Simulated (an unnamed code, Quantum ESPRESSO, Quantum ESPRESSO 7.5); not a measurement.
# Band offsets of the BAs/BeS(110) superlattice, 5 + 5 layers, a = 4.748 Å

Aim: valence and conduction offsets of the BAs/BeS(110) superlattice, 5 + 5 layers, a = 4.748 Å from the line-up of mean potentials.

Calculated with Quantum ESPRESSO 7.5; plane-wave DFT, LDA, GBRV ultrasoft pseudopotentials (cross-check by the unnamed code with PAW datasets).

**1. Starting point**

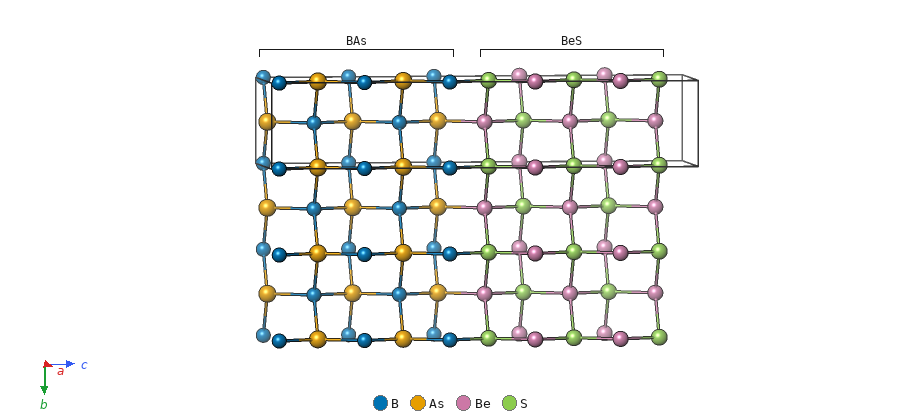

The starting structure, seen from the side, with the c axis across the page (boron blue, arsenic orange, beryllium pink, sulfur green). 1×3×1 cells are drawn. Some periodic images of atoms are drawn too.

The cell holds 20 atoms: 5 B, 5 As, 5 Be and 5 S. Cell: a = 4.748 Å, b = 3.357 Å, c = 16.787 Å, α = 90.0°, β = 90.0°, γ = 90.0°. Regions: BAs, 10 atoms (5 B and 5 As); BeS, 10 atoms (5 Be and 5 S). The structure's axis is c.

**2. The superlattice in the unnamed code, atoms held**

The atoms stay on the ideal cubic sites, so that each half of the superlattice is the very crystal whose bulk edges are computed below.

Input file input.yaml:

```yaml
crystal:
  lattice:
    - [4.748, 0.0, 0.0]
    - [0.0, 3.3573429971, 0.0]
    - [0.0, 0.0, 16.7867149854]
  atoms:
    - { symbol: B, position: [0.0, 0.0, 0.0] }
    - { symbol: As, position: [0.25, 0.5, 0.0] }
    - { symbol: B, position: [0.5, 0.5, 0.1] }
    - { symbol: As, position: [0.75, 0.0, 0.1] }
    - { symbol: B, position: [0.0, 0.0, 0.2] }
    - { symbol: As, position: [0.25, 0.5, 0.2] }
    - { symbol: B, position: [0.5, 0.5, 0.3] }
    - { symbol: As, position: [0.75, 0.0, 0.3] }
    - { symbol: B, position: [0.0, 0.0, 0.4] }
    - { symbol: As, position: [0.25, 0.5, 0.4] }
    - { symbol: Be, position: [0.5, 0.5, 0.5] }
    - { symbol: S, position: [0.75, 0.0, 0.5] }
    - { symbol: Be, position: [0.0, 0.0, 0.6] }
    - { symbol: S, position: [0.25, 0.5, 0.6] }
    - { symbol: Be, position: [0.5, 0.5, 0.7] }
    - { symbol: S, position: [0.75, 0.0, 0.7] }
    - { symbol: Be, position: [0.0, 0.0, 0.8] }
    - { symbol: S, position: [0.25, 0.5, 0.8] }
    - { symbol: Be, position: [0.5, 0.5, 0.9] }
    - { symbol: S, position: [0.75, 0.0, 0.9] }
kpoints:
  mp_grid: { grid: [6, 8, 1] }
hamiltonian:
  xc: lda
scf:
  occupations: { method: fermi_dirac, width: 0.02 }
  convergence: { dr2_threshold: 1.0e-08 }
output:
  eigenvalues: true
  write_potential: true
  write_density: true
  volumetric_format: npy
checkpoint:
  write: relax.run
  compress: false
  write_wavefunctions: false
```

Run with:

```console
$ dft run input.yaml --threads 4 --pin off --max-ram 8192MiB --backend cpu --events-out ev --progress --plain --runs-dir out
```

Numbers of over 12 decimals in the logs are rounded to 6 here.

The program printed:

```text
Engine: dft, aarch64-unknown-linux-gnu
Pseudopotentials: kind: paw
Pseudopotential: B, paw, valence charge 3, recommended cutoff 420 eV (normal), B.paw
Pseudopotential: As, paw, valence charge 15, recommended cutoff 420 eV (normal), As.paw
Pseudopotential: Be, paw, valence charge 2, recommended cutoff 420 eV (normal), Be.paw
Pseudopotential: S, paw, valence charge 6, recommended cutoff 420 eV (normal), S.paw
Functional definition: SPW92
  exchange = slater_x
  correlation = pw_c
Crystal: 20 atoms, lattice volume = 267.591 Å³
Basis set: ecut = 420 eV, 5249 PW (Γ)
Bands: 85, of which v1, the nominal top of the filled ones, is band 65 counted from 1 (64 counted from 0)
Symmetry: 4 space group operations
Space group: Pmm2 (ITA 25), of the structure as read, at distance tolerance 6.4e-5 Å
k-points: 20 of 48 (time reversal used)
Non-local potential: B, projectors of the file, l = 0: 2, l = 1: 2, l = 2: 1
Non-local potential: As, projectors of the file, l = 0: 2, l = 1: 2, l = 2: 3, l = 3: 1
Non-local potential: Be, projectors of the file, l = 0: 2, l = 1: 2, l = 2: 1
Non-local potential: S, projectors of the file, l = 0: 2, l = 1: 2, l = 2: 2
PAW form: soft (Blöchl's): semilocal exchange-correlation on the pseudo side does not see the compensation charge
PAW frozen core: B, regenerated for the run's functional, and the local potential with it (the file was generated under x = pbe(κ = 0.804, μ = 0.219515), c = pbe(β = 0.066725))
PAW frozen core: As, regenerated for the run's functional, and the local potential with it (the file was generated under x = pbe(κ = 0.804, μ = 0.219515), c = pbe(β = 0.066725))
PAW frozen core: Be, regenerated for the run's functional, and the local potential with it (the file was generated under x = pbe(κ = 0.804, μ = 0.219515), c = pbe(β = 0.066725))
PAW frozen core: S, regenerated for the run's functional, and the local potential with it (the file was generated under x = pbe(κ = 0.804, μ = 0.219515), c = pbe(β = 0.066725))
PAW one-centre angular grid: B, 110 points (default); XC on 64 Gauss nodes
PAW one-centre angular grid: As, 590 points (default); XC on 64 Gauss nodes
PAW one-centre angular grid: Be, 110 points (default); XC on 64 Gauss nodes
PAW one-centre angular grid: S, 110 points (default); XC on 64 Gauss nodes
Initial density: superposition of atomic densities (neutral atoms: chi_scale 0, normalization atom), corrected by the library's trained network
Initial wavefunctions: pseudopotential atomic-orbital guess
Functional: x = slater, c = lda
SCF iter   1: F=—  HF=-29416.411777 eV  |F-HF|=—  |Δ(HF+E_count)|=         —  Δρ=6.37e-3  dr2=4.41e-1  ethr=1.77e-3  ⟨swp⟩=6.8  Hψ=7378  notcnv=0  defer=105
preconditioner: auto → Resta (q_TF=auto, 2.419 Å⁻¹)  ε∞=4.5  [insulator: Δε(μ)=1.536 eV  Ē_g=10.858 eV  σ=0.020 eV  W_gap=1.00  n_scr=72 (ndim 8)  ℏωp=20.3 eV  f_vac=0.000  D(μ)=0.00/eV (n_scr^D=0)  ε∞_Penn≈4.5]
SCF iter   2: F=—  HF=-29416.331121 eV  |F-HF|=—  |Δ(HF+E_count)|=   8.07e-2  Δρ=3.30e-3  dr2=4.59e-2  ethr=3.40e-4  ⟨swp⟩=2.4  Hψ=2117  notcnv=0  defer=259
SCF iter   3: F=—  HF=-29416.317546 eV  |F-HF|=—  |Δ(HF+E_count)|=   1.36e-2  Δρ=1.17e-3  dr2=4.82e-3  ethr=3.53e-5  ⟨swp⟩=3.1  Hψ=2337  notcnv=0  defer=271
SCF iter   4: F=—  HF=-29416.316202 eV  |F-HF|=—  |Δ(HF+E_count)|=   1.34e-3  Δρ=2.88e-4  dr2=2.67e-4  ethr=3.71e-6  ⟨swp⟩=2.2  Hψ=2447  notcnv=0  defer=271
SCF iter   5: F=—  HF=-29416.316117 eV  |F-HF|=—  |Δ(HF+E_count)|=   8.47e-5  Δρ=9.41e-5  dr2=2.31e-5  ethr=2.06e-7  ⟨swp⟩=2.0  Hψ=2729  notcnv=0  defer=271
SCF iter   6: F=—  HF=-29416.316109 eV  |F-HF|=—  |Δ(HF+E_count)|=   8.39e-6  Δρ=3.48e-5  dr2=2.71e-6  ethr=1.78e-8  ⟨swp⟩=2.0  Hψ=2729  notcnv=0  defer=271
SCF iter   7: F=—  HF=-29416.316158 eV  |F-HF|=—  |Δ(HF+E_count)|=   4.95e-5  Δρ=6.57e-6  dr2=1.17e-7  ethr=2.09e-9  ⟨swp⟩=2.0  Hψ=2998  notcnv=0  defer=271
SCF iter   8: F=-29416.316158 eV  HF=-29416.316158 eV  |F-HF|=3.53e-9  |Δ(HF+E_count)|=   1.06e-8  Δρ=1.49e-6  dr2=7.47e-9  ethr=7.69e-12  ⟨swp⟩=11.4  Hψ=7808  notcnv=0
SCF 1 converged in 8 iterations: F = -29416.316158 eV  dr2 = 7.47e-9
  greatest PAW one-centre occupation: 0.999 electrons in one spin orbital (limit 2), on the As atom at site 3 (counted from 0), in its partial waves of l = 2
SCF converged after 8 iterations
Free energy (F): -29416.316158 eV
Harris-Foulkes:  -29416.316158 eV  (|F-HF|=3.53e-9)
Internal energy: -29416.316158 eV  (E = F + TS)
E sigma→0 (E₀):  -29416.316158 eV
Fermi energy:    9.884709 eV
--- Per-component energies (eV) ---
  E_band       = -1113.711678
  E_kinetic    = 1420.297681
  E_local      = -19345.250573  (includes V_loc(G=0)·N_el)
  E_nonlocal   = -3089.094351
  E_hartree    = 9985.428616
  E_xc         = -1142.396048
  E_vxc        = -1142.292578  (∫ρ·V_xc dr)
  E_paw        = -12258.756375  (= ΣΔE_a)
  E_vpaw       = 1071.769428  (= ΣTr[D̂ρ^β])
  E_aug_tail   = 0.000042  (compensation charges beyond the density's cutoff)
  E_ewald      = -4998.067894
  E_core_change = 11.522745  (= ΣΔE_core)
  E_smearing   = -0.000000  (= −TS)
  E_closure    = -0.000000  (closes the sum)
  Σ components = -29416.316158   (vs F -29416.316158, Δ=0.00e0)
--- Band table (eV; the first three rows and the last of 20) ---
  k-point 0: bands = [... 61 lower, 8.7239, 9.0524, 9.0769, 9.2971, 10.4726, 11.1062, 11.3733, 11.6872, ... 16 higher]
  k-point 1: bands = [... 61 lower, 7.7416, 8.1337, 8.5194, 8.9775, 10.8777, 11.7108, 12.1133, 12.3368, ... 16 higher]
  k-point 2: bands = [... 61 lower, 6.7402, 6.7964, 7.3765, 8.6206, 11.2197, 11.3474, 11.4352, 11.7041, ... 16 higher]
  k-point 19: bands = [... 61 lower, 6.8982, 7.2083, 7.4803, 7.7773, 11.8586, 12.7814, 12.9094, 13.1199, ... 16 higher]
```

Wall time 13 s (4 threads of Arm Neoverse V2, shared host); peak memory 1.1 GiB; 49 s of CPU time.

This step gave:

* free energy: -29416.3162 eV
* Fermi energy: 9.885 eV
* gap by band count: 1.175 eV
* symmetry operations: 4

**3. Ground state of bulk BAs**

Each bulk is run alone at the common lattice constant, to place its band edges against its own mean potential.

Level of this step: plane-wave DFT, LDA, GBRV ultrasoft pseudopotentials (Quantum ESPRESSO 7.5).

System of this step: BAs, zinc blende at a = 4.748 Å. It takes space group F-43m (No. 216, cubic). The conventional cell has a = 4.748 Å, b = 4.748 Å, c = 4.748 Å, α = 90.00°, β = 90.00°, γ = 90.00°. Nearest to B lie 4 As at 2.06 Å. Nearest to As lie 4 B at 2.06 Å. Farther neighbours are not listed.

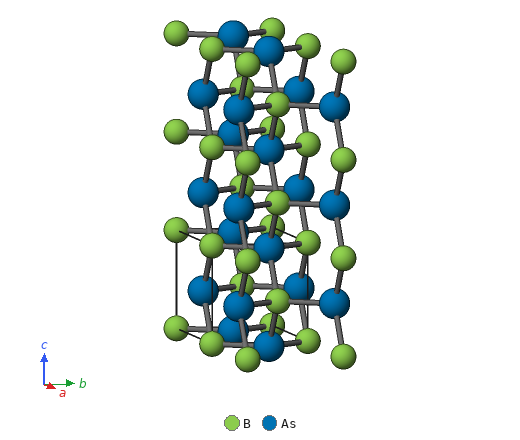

The cell of this step (boron green, arsenic blue). 2×1×3 cells are drawn. Some periodic images of atoms are drawn too.

Input file a.in:

```
&control
  prefix = 'a'
  outdir = './out'
  pseudo_dir = './pseudo'
  calculation = 'scf'
  tprnfor = .true.
/
&system
  ibrav = 0
  nat = 4
  ntyp = 2
  ecutwfc = 40
  ecutrho = 200
  occupations = 'smearing'
  smearing = 'fd'
  degauss = 0.002
/
&electrons
  conv_thr = 1e-07
  mixing_beta = 0.5
  electron_maxstep = 120
/
ATOMIC_SPECIES
  B   10.8100  b_lda_v1.4.uspp.F.UPF
  As  74.9216  as_lda_v1.uspp.F.UPF
CELL_PARAMETERS angstrom
  4.74800000000000 0.00000000000000 0.00000000000000
  0.00000000000000 3.35734299707373 0.00000000000000
  0.00000000000000 0.00000000000000 3.35734299707373
ATOMIC_POSITIONS crystal
  B   0.000000000000 0.000000000000 0.000000000000
  As  0.250000000000 0.500000000000 0.000000000000
  B   0.500000000000 0.500000000000 0.500000000000
  As  0.750000000000 0.000000000000 0.500000000000
K_POINTS automatic
  6 8 8 0 0 0
```

Run with:

```console
$ OMP_NUM_THREADS=1 mpirun -n 4 pw.x -nk 4 -in a.in > a.out
```

The program printed:

```text
Program PWSCF v.7.5 starts
[citation notice left out]

     Parallel version (MPI & OpenMP), running on       4 processor cores
     Number of MPI processes:                 4
     Threads/MPI process:                     1

     MPI processes distributed on     1 nodes
[...]
Current dimensions of program PWSCF are:
     Max number of different atomic species (ntypx) = 10
     Max number of k-points (npk) =  40000
     Max angular momentum in pseudopotentials (lmaxx) =  4
     Found identity + ( -0.5000 -0.5000 -0.5000) symmetry
     This is a supercell, fractional translations are disabled
     Message from routine setup:
     using ibrav=0 with symmetry is DISCOURAGED, use correct ibrav instead

     K-points division:     npool     =       4
     Subspace diagonalization in iterative solution of the eigenvalue problem:
     a serial algorithm will be used

     G-vector sticks info
     --------------------
     sticks:   dense  smooth     PW     G-vecs:    dense   smooth      PW
     Sum         901     729    235                17225    12401    2173

     Using Slab Decomposition

     bravais-lattice index     =            0
     lattice parameter (alat)  =       8.9724  a.u.
     unit-cell volume          =     361.1592 (a.u.)^3
     number of atoms/cell      =            4
     number of atomic types    =            2
     number of electrons       =        16.00
     number of Kohn-Sham states=           12
     kinetic-energy cutoff     =      40.0000  Ry
     charge density cutoff     =     200.0000  Ry
     scf convergence threshold =      1.0E-07
     mixing beta               =       0.5000
     number of iterations used =            8  plain     mixing
     Exchange-correlation= SLA  PZ   NOGX NOGC
                           (   1   1   0   0   0   0   0)

     celldm(1)=   8.972420  celldm(2)=   0.000000  celldm(3)=   0.000000
     celldm(4)=   0.000000  celldm(5)=   0.000000  celldm(6)=   0.000000

     crystal axes: (cart. coord. in units of alat)
               a(1) = (   1.000000   0.000000   0.000000 )
               a(2) = (   0.000000   0.707107   0.000000 )
               a(3) = (   0.000000   0.000000   0.707107 )

     reciprocal axes: (cart. coord. in units 2 pi/alat)
               b(1) = (  1.000000  0.000000  0.000000 )
               b(2) = (  0.000000  1.414214  0.000000 )
               b(3) = (  0.000000  0.000000  1.414214 )

     PseudoPot. # 1 for B  read from file:
     ./pseudo/b_lda_v1.4.uspp.F.UPF
     Pseudo is Ultrasoft + core correction, Zval =  3.0
     Generated by new atomic code, or converted to UPF format
     Using radial grid of  781 points,  4 beta functions with:
                l(1) =   0
                l(2) =   0
                l(3) =   1
                l(4) =   1
     Q(r) pseudized with  8 coefficients,  rinner =    1.100   1.100   1.100

     PseudoPot. # 2 for As read from file:
     ./pseudo/as_lda_v1.uspp.F.UPF
     Pseudo is Ultrasoft + core correction, Zval =  5.0
     Generated by new atomic code, or converted to UPF format
     Using radial grid of  875 points,  6 beta functions with:
                l(1) =   0
                l(2) =   0
                l(3) =   1
                l(4) =   1
                l(5) =   2
                l(6) =   2
     Q(r) pseudized with  8 coefficients,  rinner =    1.300   1.300   1.300
                                                       1.300   1.300

     atomic species   valence    mass     pseudopotential
     B                 3.00    10.81000     B ( 1.00)
     As                5.00    74.92160     As( 1.00)

      8 Sym. Ops. (no inversion) found

   Cartesian axes

     site n.     atom                  positions (alat units)
         1        B      tau(   1) = (   0.0000000   0.0000000   0.0000000  )
         2        As     tau(   2) = (   0.2500000   0.3535534   0.0000000  )
         3        B      tau(   3) = (   0.5000000   0.3535534   0.3535534  )
         4        As     tau(   4) = (   0.7500000   0.0000000   0.3535534  )

     number of k points=    60  Fermi-Dirac smearing, width (Ry)=  0.0020
                       cart. coord. in units 2pi/alat
        k(    1) = (   0.0000000   0.0000000   0.0000000), wk =   0.0052083
        k(    2) = (   0.0000000   0.0000000   0.1767767), wk =   0.0208333
        k(    3) = (   0.0000000   0.0000000   0.3535534), wk =   0.0208333
        k(    4) = (   0.0000000   0.0000000   0.5303301), wk =   0.0208333
        k(    5) = (   0.0000000   0.0000000  -0.7071068), wk =   0.0104167
        k(    6) = (   0.0000000   0.1767767   0.1767767), wk =   0.0208333
        k(    7) = (   0.0000000   0.1767767   0.3535534), wk =   0.0416667
        k(    8) = (   0.0000000   0.1767767   0.5303301), wk =   0.0416667
        k(    9) = (   0.0000000   0.1767767  -0.7071068), wk =   0.0208333
        k(   10) = (   0.0000000   0.3535534   0.3535534), wk =   0.0208333
[...]
k(   60) = (  -0.5000000  -0.7071068  -0.7071068), wk =   0.0052083

     Dense  grid:    17225 G-vectors     FFT dimensions: (  45,  30,  30)

     Smooth grid:    12401 G-vectors     FFT dimensions: (  40,  25,  25)

     Initial potential from superposition of free atoms

     starting charge      15.9991, renormalised to      16.0000
     Starting wfcs are   16 randomized atomic wfcs

     Self-consistent Calculation

     iteration #  1     ecut=    40.00 Ry     beta= 0.50
     Davidson diagonalization with overlap
     ethr =  1.00E-02,  avg # of iterations =  2.7

     total energy              =     -92.33031837 Ry
     estimated scf accuracy    <       0.30217325 Ry

     iteration #  2     ecut=    40.00 Ry     beta= 0.50
[...]
total energy              =     -92.38334685 Ry
     estimated scf accuracy    <       0.01737704 Ry

     iteration #  3     ecut=    40.00 Ry     beta= 0.50
[...]
total energy              =     -92.38405417 Ry
     estimated scf accuracy    <       0.00292945 Ry

     iteration #  4     ecut=    40.00 Ry     beta= 0.50
[...]
total energy              =     -92.38443877 Ry
     estimated scf accuracy    <       0.00014142 Ry

     iteration #  5     ecut=    40.00 Ry     beta= 0.50
[...]
total energy              =     -92.38449720 Ry
     estimated scf accuracy    <       0.00012308 Ry

     iteration #  6     ecut=    40.00 Ry     beta= 0.50
[...]
total energy              =     -92.38452970 Ry
     estimated scf accuracy    <       0.00000037 Ry

     iteration #  7     ecut=    40.00 Ry     beta= 0.50
[...]
total energy              =     -92.38453540 Ry
     estimated scf accuracy    <       0.00000016 Ry

     iteration #  8     ecut=    40.00 Ry     beta= 0.50
[...]
total energy              =     -92.38453471 Ry
     estimated scf accuracy    <       0.00000126 Ry

     iteration #  9     ecut=    40.00 Ry     beta= 0.50
[...]
End of self-consistent calculation

          k = 0.0000 0.0000 0.0000 (  1523 PWs)   bands (ev):

    -6.9464  -2.7295   0.0875   4.4698   4.4698   8.6158   8.6159   8.6159
     9.9285  10.0116  11.9073  11.9074

          k = 0.0000 0.0000 0.1768 (  1539 PWs)   bands (ev):

    -6.7731  -2.6933   0.2012   3.6031   4.6242   7.3757   7.8459   8.5034
    10.1296  11.3655  12.0938  12.1374

          k = 0.0000 0.0000 0.3536 (  1537 PWs)   bands (ev):

    -6.2609  -2.7599   0.4832   2.5203   5.0733   5.3426   6.3202   8.1295
    10.5953  12.5117  12.6488  13.4678

          k = 0.0000 0.0000 0.5303 (  1547 PWs)   bands (ev):

    -5.4399  -3.3513   0.9526   2.5336   3.4563   4.7572   5.7700   7.4676
    11.3164  12.6465  13.5584  14.4559

          k = 0.0000 0.0000-0.7071 (  1568 PWs)   bands (ev):

    -4.3934  -4.3934   1.9434   1.9435   3.4269   3.4269   6.6197   6.6197
    12.1392  12.1392  14.7931  14.7931

          k = 0.0000 0.1768 0.1768 (  1547 PWs)   bands (ev):

    -6.6002  -2.6468   0.3034   3.7058   3.8135   7.1931   7.4293   7.4294
    11.1725  11.4857  11.5451  13.4697

[...]
the Fermi energy is     9.1378 ev

!    total energy              =     -92.38453486 Ry
     estimated scf accuracy    <          2.1E-09 Ry
     smearing contrib. (-TS)   =      -0.00000000 Ry
     internal energy E=F+TS    =     -92.38453486 Ry

     The total energy is F=E-TS. E is the sum of the following terms:
     one-electron contribution =      13.59445268 Ry
     hartree contribution      =       2.46160465 Ry
     xc contribution           =     -68.33025475 Ry
     ewald contribution        =     -40.11033744 Ry

     convergence has been achieved in   9 iterations

     Forces acting on atoms (cartesian axes, Ry/au):

     atom    1 type  1   force =     0.00000000    0.00000000    0.00000000
     atom    2 type  2   force =     0.00000406    0.00000000    0.00000000
     atom    3 type  1   force =     0.00000000    0.00000000    0.00000000
     atom    4 type  2   force =    -0.00000406    0.00000000    0.00000000

     Total force =     0.000006     Total SCF correction =     0.000010
     SCF correction compared to forces is large: reduce conv_thr to get better values

[...]
=------------------------------------------------------------------------------=
   JOB DONE.
=------------------------------------------------------------------------------=
```

Hardware: 4 MPI ranks.

Numbers from this step:

| Property | Result |
| --- | --- |
| free energy | -1256.9556 eV |
| Fermi energy | 9.138 eV |

The run needed 9 iterations to bring the estimated error under 1e-07 Ry.

(Part 1 of 7 ends here.)

[Logs are printed without paths, hosts, clocks, repeated set-up lines and the standing remarks that a program may print on its own settings, such as how far it seeks lower states.]

[Hosts, paths, dates, database ids (printed as entryN), source tags and the programs' standing remarks are cut or masked in the printed files.]

[Maps of the electrostatic potential energy from the unnamed code leave out the sawtooth potential of an applied field or a dipole correction, so their vacuum need not be flat; planar profiles and work functions include it.]
